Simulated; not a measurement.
# TiN/Be2C/Au: predicting the current at a higher bias

How it was computed: unnamed code, plane waves with PAW datasets, PBE. The lower electrode is TiN (rock salt 111), the upper Au (fcc 111) and the barrier 12 atomic planes of Be2C (fluorite 111), 13.0 Å between the electrodes' last planes; the interfaces come from a short slab relaxed first (with D3(BJ) where the barrier is layered). Density and potential are solved under bias with the ions held; a positive bias raises the lower lead's Fermi level. The zero-bias conductance is G₀ = 3.37e13 S/m². The mesh check is the change of the current on every other mesh point.

The runs shown:

| V (V) | J (ampere/m²) | J / G₀V | mesh check (%) | lead misfit (meV) |
| --- | --- | --- | --- | --- |
| −0.20 | −5.62e12 | 0.8334 | 10 | 55 |
| +0.20 | 7.86e12 | 1.1653 | 3 | 56 |

**Question.** Write J = G₀V (1 + aV + bV²), the first terms of a series in the bias, fix a and b from the two rows, and predict J at +0.3 V.

A: The odd part gives a = (1.1653 − 0.8334) / (2 × 0.2) = 0.830 V⁻¹, and the even part b = ((1.1653 + 0.8334) / 2 − 1) / 0.2² = −0.016 V⁻². At 0.3 V the bracket is 1 + (0.249) + (−0.001) = 1.247, so J = 1.26e13 ampere/m².

What the calculation gave: The run gave 1.21e13 ampere/m² (J / G₀V = 1.197), with a mesh check of 1 %. The prediction is 1.04 times that, a miss under 10 %. The even part b rests on a departure from 1 smaller than the two mesh checks could make it, so its size and sign weren't secure.

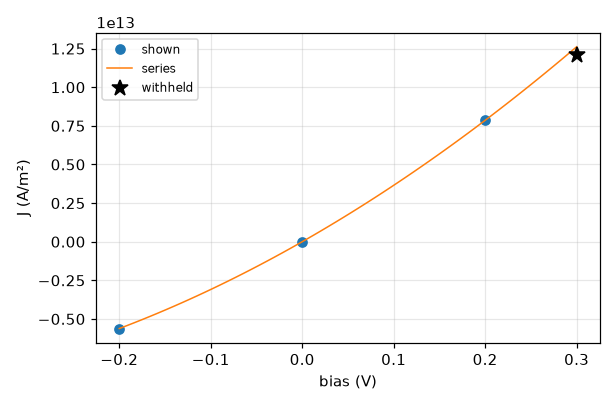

Series and withheld point.

**Limits.** The interfaces are ideal, one cell wide, strained to a common net and relaxed from one registry with their symmetry kept. No spin-orbit coupling, phonons, disorder or image charges enter. The rows shown are chosen by tests on error estimates (under 100 to 120 %), lead steps (under 150 meV, though the program warns over 25), intact interfaces and, for fits, a steady trend in the rows shown; the data set holds 87 series of this kind, and not all pass.

Run times and hardware (PBE, cutoff 420 eV), all on 4 threads of Arm Neoverse V1, shared host:

| run | formula | atoms | k-mesh | wall time |
| --- | --- | --- | --- | --- |
| cell relaxation | Au | 3 | 12×12×4 | 6.3 s |
| relaxation of atoms | Ti2Be6Au4C3N2 | 17 | 8×8×1 | 56 s |
| SCF and current under bias | Ti9Be8Au10C4N8 | 39 | 12×12×1 | 27 min |
